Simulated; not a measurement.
ClH3N2Si (SMILES N=[Si](N)Cl)

```xyz
7

Cl    2.6772   -0.8763    0.8364
N    -0.5754   -1.4392    0.2178
N     1.1830   -0.2647   -1.7088
Si    0.8747   -0.9261   -0.1876
H    -0.8043   -1.8424    1.1182
H     0.4486   -0.1801   -2.3990
H     2.0862    0.0728   -2.0072
```

Geometry: B3LYP/6-31G*.

The calculation used isolated molecule in a Gaussian basis; Kohn-Sham density functional theory, functional PBE0.

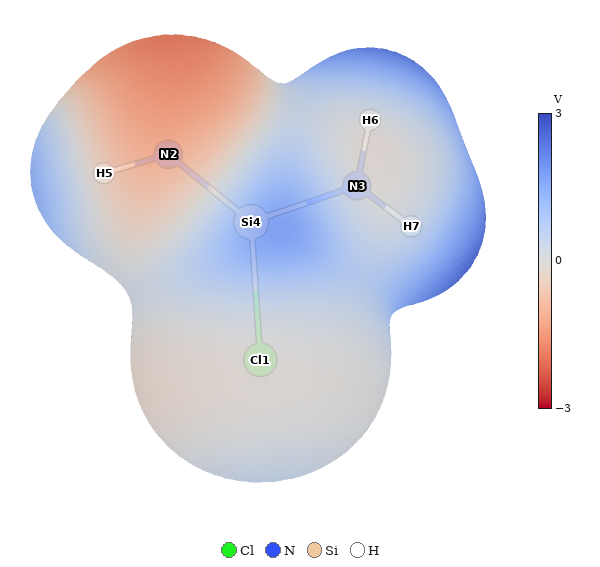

Figure 1. The electrostatic potential painted on the density surface at 0.002 e/bohr³, seen across its widest extent; red is negative and blue positive.

### Where is the surface potential most negative and most positive?

The most negative region (about −1.9 V) lies over N2, the most positive (about +2.5 V) over H7. Cl1 shows a σ-hole: about +0.4 V at the tip opposite its bond, against about 0.0 V on its flanks. N2 is a likely acceptor of a hydrogen bond.

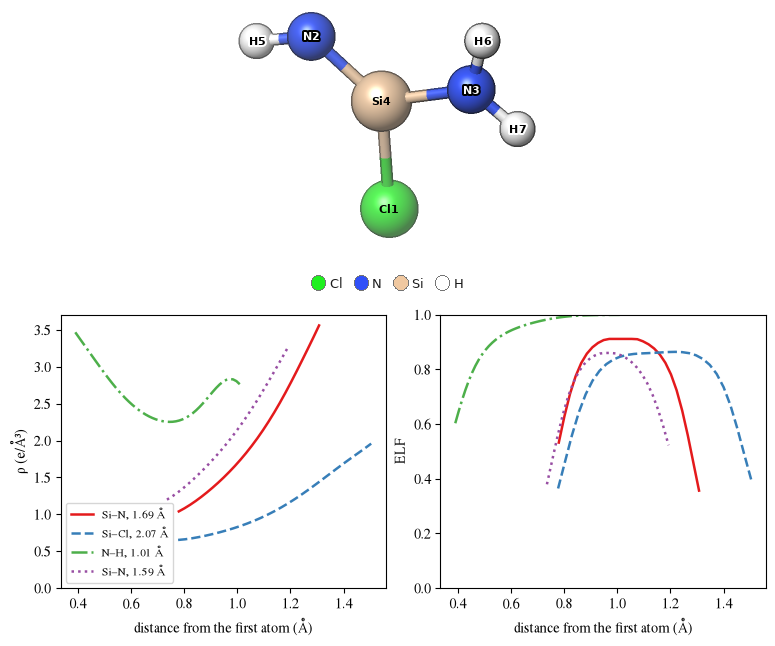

Figure 2. Total electron density and electron localisation function along straight lines between neighbouring atoms. The curves leave out the atomic cores. The structure is drawn too.

### What can be read from the curves?

Si–N (1.69 Å): ρ at the midpoint is about 1.2 e/Å³; the ELF peaks at about 0.90 between the atoms; a polar covalent bond.
Si–Cl (2.07 Å): ρ is about 0.87 e/Å³ halfway; the ELF peaks at about 0.85 between the atoms; a polar covalent bond.
N–H (1.01 Å): ρ at the midpoint is about 2.9 e/Å³; the ELF climbs to about 1 towards the hydrogen, as it does in any bond to H (an ordinary covalent bond to hydrogen).
Si–N (1.59 Å): the density is about 1.4 e/Å³ at the midpoint; the ELF peaks at about 0.85 between the atoms, as expected for a short, strongly polar bond.

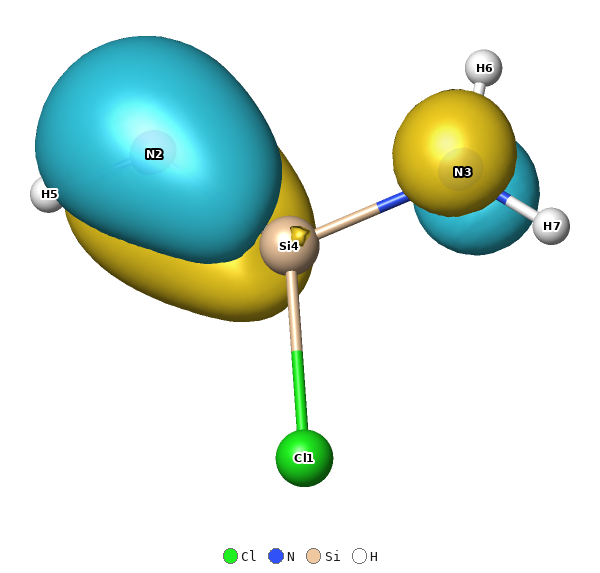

Figure 3. The HOMO at ±0.15 Å⁻³ᐟ² (yellow and cyan are the two phases), seen at a tilt.

### Describe this orbital and give its energy.

Its weight (Hirshfeld) is mainly on N2 (about 60 %), Si4 (about 20 %) and N3 (about 10 %); it changes sign across the molecular plane (π type); π-bonding across N2–Si4; π-antibonding (a node) across N3–Si4. Its energy is −7.23 eV.

Time and hardware: the run behind this (7 atoms in its input) needed 17 s (wall time) on one thread of Arm Neoverse N1. Launch command: `dft run input.yaml --threads 1 --pin off --max-ram 2610MiB --events-out events.jsonl --progress --plain --runs-dir runs`. The host was shared with other jobs. The program was a development build.
